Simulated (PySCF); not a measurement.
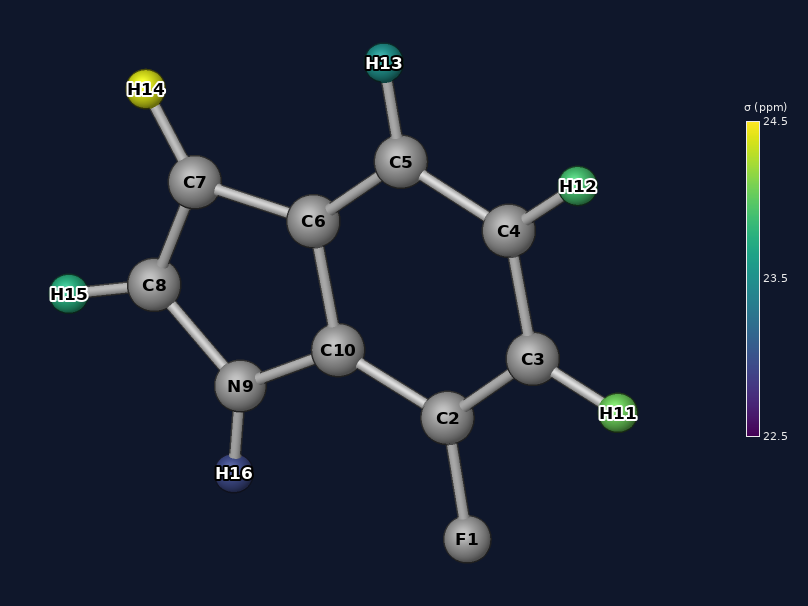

Atoms are coloured by their isotropic NMR shieldings (H only, the others grey). The geometry was computed by an optimisation with PBE0-D3(BJ)/def2-SVP. No frequency run is at hand to confirm it as a minimum. Method: GIAO PBE0/pcSseg-1 NMR shielding, non-relativistic, IEF-PCM tetrahydrofuran (PySCF 2.14.0).

Question: Which H atom is the most shielded (lowest chemical shift)?

Answer: H14 (24.38 ppm).

Question: Which H atom is the least shielded (highest chemical shift)?

Answer: H16 (22.95 ppm).

Question: How wide is the range of H shifts?

Answer: 1.43 ppm.

Give the isotropic NMR shieldings of the H atoms atom by atom.

```csv
atom,σ (ppm)
H11,24.05
H12,23.91
H13,23.51
H14,24.38
H15,23.76
H16,22.95
```

The PBE0/pcSseg-1 NMR shielding run behind this (16 atoms in its input) took 30 s of wall time on one thread (processor not recorded).
